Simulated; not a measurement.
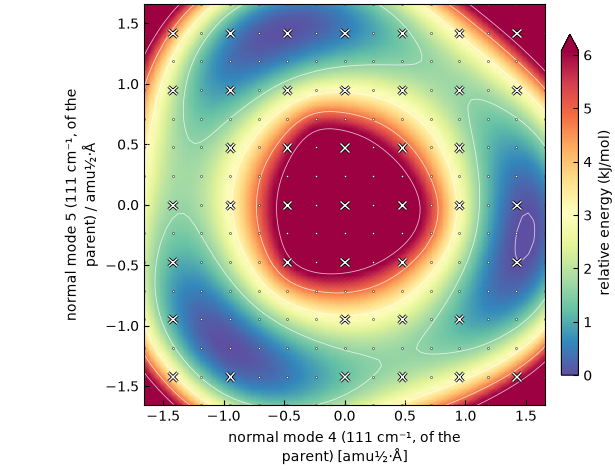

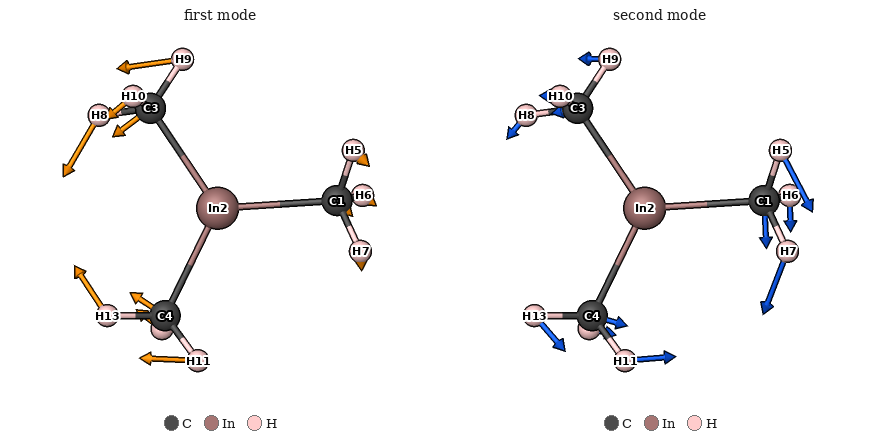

Energy landscape of C3H9In, charge +1, spin multiplicity 2. The first coordinate is: normal mode 4 (111 cm⁻¹, of the parent); the second: normal mode 5 (111 cm⁻¹, of the parent). Nothing is relaxed (straight displacements along the two mass-weighted modes). The grid has 15 × 15 points. At 41 points there is no value. Points are written as (first, second). Energies are in kJ/mol, from the lowest grid point. Near the degeneracy a single determinant is a rough description. The calculation used UKS SPW92 (LDA)/def2-SVP.

In the figure: a smooth colour map with a few white contour lines, crosses at grid points without a value, dots at the grid points, one colour for all values above the top of the scale. Between grid points the surface is interpolated. The second picture is the reference structure; its two panels give the patterns of the first and the second mode as arrows.

### Where are the wells?

The lowest grid point is at (1.422 amu½·Å, −0.237 amu½·Å). The highest grid point, (1.659 amu½·Å, 1.659 amu½·Å), lies 16.2 kJ/mol above the lowest. On the interpolated surface the easiest way out of the lowest well to the well at (−0.948 amu½·Å, −1.185 amu½·Å) passes a barrier of about 1.7 kJ/mol, counted from the interpolated bottom of the well.

The values on the grid:

```
second ↓, first →  −1.659  −1.422  −1.185  −0.948  −0.711  −0.474  −0.237  0.000  0.237  0.474  0.711  0.948  1.185  1.422  1.659
            1.659    11.6     7.3     4.2     2.2     1.1     0.6     0.6    0.9    1.5    2.4    3.7    5.6    8.2   11.6   16.2
            1.422     8.2       –     2.1       –     0.1       –     0.2      –    0.9      –    2.2      –    5.0      –   11.2
            1.185     6.0     3.0     1.2     0.4     0.3     0.7     1.1    1.4    1.5    1.5    1.7    2.1    3.0    4.7    7.4
            0.948     4.7       –     1.1       –     1.3       –     2.9      –    2.8      –    1.9      –    1.9      –    4.7
            0.711     3.9     2.0     1.3     1.6     2.6     4.0     5.3    5.3    4.7    3.7    2.7    1.8    1.3    1.6    2.8
            0.474     3.5     1.9     1.7       –     3.8       –     7.7      –    6.8      –    3.7      –    1.2    0.8    1.6
            0.237     3.1     1.9     1.9     2.9     4.6     6.8     9.3   10.5    8.9    6.9    4.7    2.7    1.2    0.4    0.8
            0.000     2.8       –     1.9       –     5.0       –    10.0      –   10.7      –    5.5      –    1.1      –    0.4
           −0.237     2.5     1.4     1.6     2.8     4.7     7.1     9.9   10.0    9.0    7.2    5.0    2.7    0.9    0.0    0.3
           −0.474     2.3       –     1.1     2.1     3.9       –     7.4      –    6.6      –    3.7    2.0    0.6      –    0.5
           −0.711     2.4     0.9     0.6     1.2     2.5     4.0     4.8    5.0    4.5    3.7    2.5    1.4    0.5    0.4    1.3
           −0.948     3.0       –     0.2     0.4     1.1     2.1     2.7      –    2.8      –    1.7      –    0.8    1.2    2.7
           −1.185     4.4     1.8     0.4     0.0     0.3     0.8     1.3    1.7    1.8    1.7    1.5    1.5    1.8    2.9    5.0
           −1.422     6.8       –     1.5       –     0.3     0.5     0.9      –    1.6      –    2.3      –    3.8      –    8.3
           −1.659    10.7     6.6     3.9     2.3     1.5     1.4     1.6    2.1    2.6    3.3    4.2    5.4    7.1    9.6   13.1
```

Time for the 184 points that were run: 14 min on 1 thread of AMD EPYC 9R14 (Zen 4), with other jobs on the host.
